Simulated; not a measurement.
## Run report: Sc₂I, single-point calculation

Sc₂I (6 atoms in the cell), computed with DFT, PBEsol, plane waves, PAW, no spin polarisation.

The structure was made by swapping elements on the sites of another compound; it need not be a known phase.

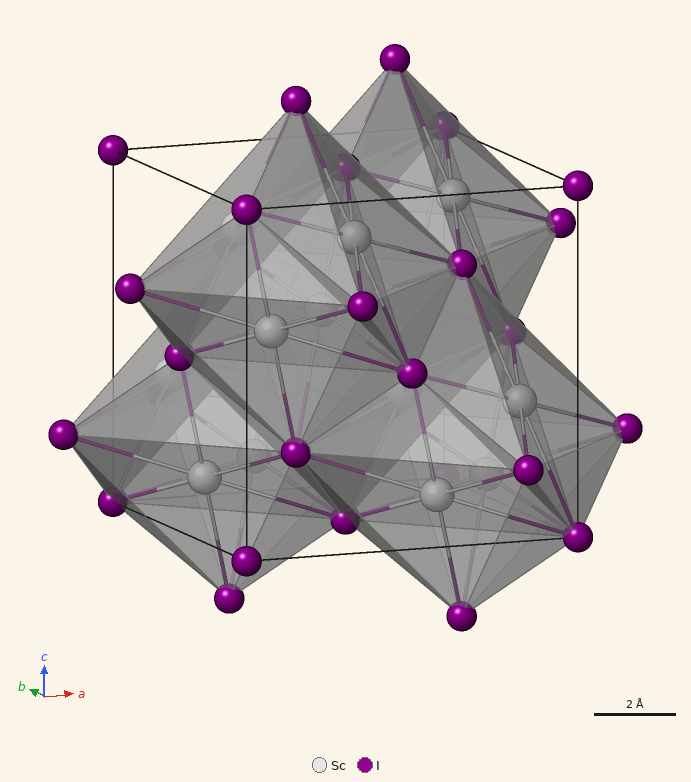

The input geometry (polyhedral view of the cell 4 times as large as that of the calculation, set on its symmetry axes, seen slightly off an axis; polyhedra are completed across the faces of the cell).

Summary

- outcome: converged
- space group (tolerance 0.01 Å): Fd-3m (227)
- electrons treated: 78
- free energy: −23309.0126 eV
- Fermi energy: 9.656 eV
- gap on the k-point mesh: none (metallic)
- pressure: −2.12 GPa
- largest force (length of the vector): under 0.001 eV/Å
- hardware: 1 thread of Intel Xeon (Granite Rapids), 192 GiB of memory available, shared host
- wall time: 7.4 s
- peak memory: 0.8 GiB

Settings chosen away from the usual ones: basis.xc_grid set to 4; hamiltonian.xc set to pbesol (from pbe); basis.ecutwfc removed.

Input
```yaml
crystal:
  lattice:
    - [0.0, 4.4147189804, 4.4147189804]
    - [4.4147189804, 0.0, 4.4147189804]
    - [4.4147189804, 4.4147189804, 0.0]
  atoms:
    - { symbol: Sc, position: [0.625, 0.625, 0.625] }
    - { symbol: Sc, position: [0.125, 0.625, 0.625] }
    - { symbol: Sc, position: [0.625, 0.625, 0.125] }
    - { symbol: Sc, position: [0.625, 0.125, 0.625] }
    - { symbol: I, position: [0.0, 0.0, 0.0] }
    - { symbol: I, position: [0.25, 0.25, 0.25] }
basis:
  xc_grid: 4
kpoints:
  mp_grid: { grid: [8, 8, 8] }
hamiltonian:
  xc: pbesol
scf:
  occupations: { method: gaussian, width: 0.1 }
output:
  forces: true
  eigenvalues: true
  stress: true
```

Command:
```bash
dft run input.yaml --threads 1 --pin off --max-ram 2560MiB --backend cpu --events-out ev --progress --plain --runs-dir out
```

Log
```
Engine: dft, x86_64-unknown-linux-gnu
Pseudopotentials: kind: paw
Pseudopotential: Sc, paw, valence charge 11, recommended cutoff 420 eV (normal), Sc.paw
Pseudopotential: I, paw, valence charge 17, recommended cutoff 420 eV (normal), I.paw
Functional definition: PBEsol
  exchange = pbesol_x
  correlation = pbesol_c
Crystal: 6 atoms, lattice volume = 172.083 Å³
Basis set: ecut = 420 eV, 3383 PW (Γ), exchange–correlation on 180×180×180 points (64 copies of the dense FFT grid, shifted against one another)
Bands: 47, of which v1, the nominal top of the filled ones, is band 39 counted from 1 (38 counted from 0)
Symmetry: 48 space group operations
Space group: Fd-3m (ITA 227), of the structure as read, at distance tolerance 5.6e-5 Å
k-points: 29 of 512
Non-local potential: Sc, projectors of the file, l = 0: 3, l = 1: 2, l = 2: 3, l = 3: 1
Non-local potential: I, projectors of the file, l = 0: 2, l = 1: 2, l = 2: 2, l = 3: 2
PAW form: soft (Blöchl's): semilocal exchange-correlation on the pseudo side does not see the compensation charge
PAW frozen core: Sc, regenerated for the run's functional, and the local potential with it (the file was generated under x = pbe(κ = 0.804, μ = 0.2195149727645171), c = pbe(β = 0.06672455060314922))
PAW frozen core: I, regenerated for the run's functional, and the local potential with it (the file was generated under x = pbe(κ = 0.804, μ = 0.2195149727645171), c = pbe(β = 0.06672455060314922))
PAW one-centre angular grid: Sc, 590 points (default); XC on 64 Gauss nodes
PAW one-centre angular grid: I, 590 points (default); XC on 64 Gauss nodes
Initial density: superposition of atomic densities (neutral atoms: chi_scale 0, normalization atom), corrected by the library's trained network
Initial wavefunctions: pseudopotential atomic-orbital guess
Functional: x = pbesol(κ = 0.804, μ = 0.12345679012345678), c = pbesol(β = 0.046)
SCF iter   1: F=—  HF=-23309.028340 eV  |F-HF|=—  |Δ(HF+E_count)|=         —  Δρ=4.09e-3  dr2=8.83e-2  ethr=1.77e-3  ⟨swp⟩=9.0  Hψ=6035  notcnv=0
preconditioner: auto → Kerker (q_TF=auto, 2.391 Å⁻¹)  [metal: Δε(μ)=0.005 eV  Ē_g=3.632 eV  σ=0.100 eV  W_gap=0.03  n_scr=50 (ndim 8)  ℏωp=13.3 eV  f_vac=0.000  D(μ)=11.46/eV (n_scr^D=112)]
SCF iter   2: F=—  HF=-23309.019212 eV  |F-HF|=—  |Δ(HF+E_count)|=   9.13e-3  Δρ=2.79e-3  dr2=3.38e-2  ethr=1.13e-4  ⟨swp⟩=1.8  Hψ=1740  notcnv=0  defer=1
SCF iter   3: F=—  HF=-23309.012767 eV  |F-HF|=—  |Δ(HF+E_count)|=   6.44e-3  Δρ=7.12e-4  dr2=1.90e-3  ethr=4.34e-5  ⟨swp⟩=2.0  Hψ=1767  notcnv=0  defer=2
SCF iter   4: F=—  HF=-23309.012557 eV  |F-HF|=—  |Δ(HF+E_count)|=   2.10e-4  Δρ=3.17e-4  dr2=3.87e-4  ethr=2.43e-6  ⟨swp⟩=2.0  Hψ=1508  notcnv=0  defer=3
SCF iter   5: F=—  HF=-23309.012504 eV  |F-HF|=—  |Δ(HF+E_count)|=   5.36e-5  Δρ=8.59e-5  dr2=1.88e-5  ethr=4.96e-7  ⟨swp⟩=2.0  Hψ=1670  notcnv=0  defer=3
SCF iter   6: F=—  HF=-23309.012586 eV  |F-HF|=—  |Δ(HF+E_count)|=   8.17e-5  Δρ=2.02e-5  dr2=6.17e-7  ethr=2.41e-8  ⟨swp⟩=2.1  Hψ=2044  notcnv=0  defer=5
SCF iter   7: F=-23309.012586 eV  HF=-23309.012586 eV  |F-HF|=1.67e-9  |Δ(HF+E_count)|=   5.88e-8  Δρ=3.60e-6  dr2=1.98e-8  ethr=1.28e-10  ⟨swp⟩=12.3  Hψ=5960  notcnv=0
SCF 1 converged in 7 iterations: F = -23309.012586 eV  dr2 = 1.98e-8
  greatest PAW one-centre occupation: 0.999 electrons in one spin orbital (limit 2), on the I atom at site 5 (counted from 0), in its partial waves of l = 2
```

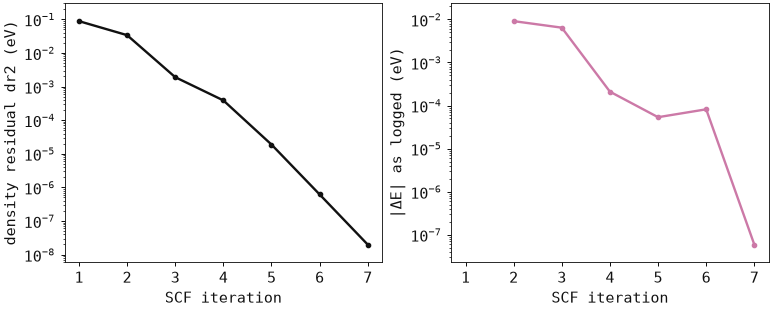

Convergence of the self-consistent field: density residual dr2 and size of the energy change against the SCF iteration. The residual falls at every step.

```
SCF converged after 7 iterations
Free energy (F): -23309.012586 eV
Harris-Foulkes:  -23309.012586 eV  (|F-HF|=1.67e-9)
Internal energy: -23308.954183 eV  (E = F + TS)
E sigma→0 (E₀):  -23308.983384 eV
Entropy (-TS):   -0.058403 eV (-9.734 meV/atom)
Fermi energy:    9.655934 eV
--- Per-component energies (eV) ---
  E_band       = -1388.546804
  E_kinetic    = 1418.067717
  E_local      = -7001.488485  (includes V_loc(G=0)·N_el)
  E_nonlocal   = 163.857741
  E_hartree    = 3047.147962
  E_xc         = -664.997226
  E_vxc        = -767.456235  (∫ρ·V_xc dr)
  E_paw        = -13200.287882  (= ΣΔE_a)
  E_vpaw       = -1295.830661  (= ΣTr[D̂ρ^β])
  E_aug_tail   = 0.000162  (compensation charges beyond the density's cutoff)
  E_ewald      = -7072.594556
  E_core_change = 1.340384  (= ΣΔE_core)
  E_smearing   = -0.058403  (= −TS)
  E_closure    = 0.000000  (closes the sum)
  Σ components = -23309.012586   (vs F -23309.012586, Δ=0.00e0)
--- Forces (eV/Å), atoms counted from 1 ---
  atom   1  Sc     0.00000000    -0.00000000    -0.00000000
  atom   2  Sc     0.00000000    -0.00000000     0.00000000
  atom   3  Sc     0.00000000    -0.00000000     0.00000000
  atom   4  Sc     0.00000000    -0.00000000    -0.00000000
  atom   5  I      0.00000000    -0.00000000     0.00000000
  atom   6  I     -0.00000000    -0.00000000     0.00000000
  max |Σ_I F_I| component: 4.63e-18 eV/Å
--- Stress (GPa, compression-positive) ---
       -2.121915       0.000000      -0.000000
        0.000000      -2.121915       0.000000
        0.000000       0.000000      -2.121915
  P = ⅓ Tr σ = -2.1219 GPa (-21.219 kbar)
--- Band table (eV; the first three rows and the last of 29) ---
  k-point 0: bands = ["-40.2142", "-40.1459", "-40.1459", "-40.1459", "-37.0637", "-37.0637", "-37.0637", "-37.0629", "-37.0629", "-37.0621", "-37.0621", "-37.0621", "-37.0621", "-37.0621", "-19.1036", "-19.1036", "-19.1036", "-19.0816", "-19.0816", "-19.0197", "-18.9074", "-18.9074", "-18.9074", "-18.5334", "-18.5334", "-18.5334", "-5.0608", "-4.1420", "4.3769", "4.3769", "4.3769", "5.5417", "5.5417", "5.5417", "6.0176", "8.3857", "8.3857", "8.3857", "9.0807", "9.6247", "9.6247", "10.7842", "10.9146", "10.9146", "10.9146", "11.1134", "11.1134"]
  k-point 1: bands = ["-40.2123", "-40.1479", "-40.1459", "-40.1459", "-37.0637", "-37.0637", "-37.0636", "-37.0629", "-37.0629", "-37.0622", "-37.0622", "-37.0621", "-37.0620", "-37.0620", "-19.1014", "-19.0994", "-19.0994", "-19.0784", "-19.0784", "-19.0069", "-18.9135", "-18.9135", "-18.9074", "-18.5496", "-18.5350", "-18.5350", "-5.0340", "-4.1717", "4.3455", "4.3573", "4.3573", "5.2887", "5.5732", "5.5732", "6.4170", "8.4363", "8.4363", "8.4861", "9.2032", "9.6537", "9.6537", "10.5137", "10.5659", "10.5659", "10.8891", "11.3295", "11.3295"]
  k-point 2: bands = ["-40.2071", "-40.1531", "-40.1459", "-40.1459", "-37.0637", "-37.0637", "-37.0636", "-37.0628", "-37.0628", "-37.0622", "-37.0622", "-37.0622", "-37.0620", "-37.0620", "-19.0978", "-19.0937", "-19.0937", "-19.0634", "-19.0634", "-18.9691", "-18.9312", "-18.9312", "-18.9074", "-18.5940", "-18.5388", "-18.5388", "-4.9618", "-4.2506", "4.0914", "4.3165", "4.3165", "5.3829", "5.6369", "5.6369", "6.9354", "8.5783", "8.5783", "8.6081", "9.5859", "9.7430", "9.7430", "9.9982", "10.2689", "10.2689", "10.6234", "11.3527", "11.3527"]
  k-point 28: bands = ["-40.1802", "-40.1802", "-40.1460", "-40.1460", "-37.0638", "-37.0638", "-37.0629", "-37.0629", "-37.0625", "-37.0625", "-37.0625", "-37.0625", "-37.0618", "-37.0618", "-19.0788", "-19.0788", "-19.0479", "-19.0479", "-18.9982", "-18.9982", "-18.9559", "-18.9559", "-18.7779", "-18.7779", "-18.5580", "-18.5580", "-4.6111", "-4.6111", "3.7495", "3.7495", "4.9543", "4.9543", "6.1281", "6.1281", "8.0737", "8.0737", "9.4066", "9.4066", "9.6377", "9.6377", "9.7848", "9.7848", "10.1986", "10.1986", "10.5401", "10.5401", "10.7767"]
```

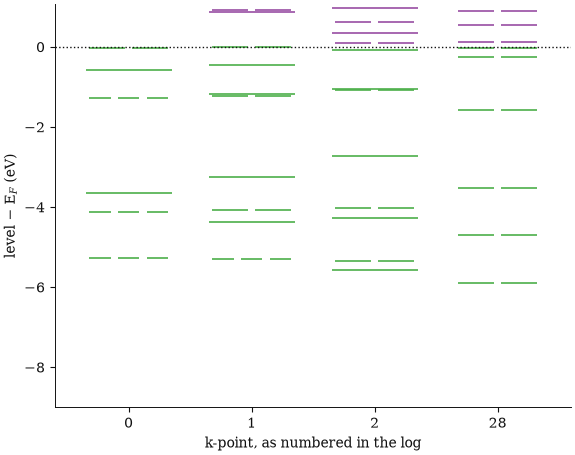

Kohn–Sham levels near the Fermi level (dotted) at the few k-points that the log prints; levels within 0.02 eV of each other stand side by side. The system is metallic on the full mesh.
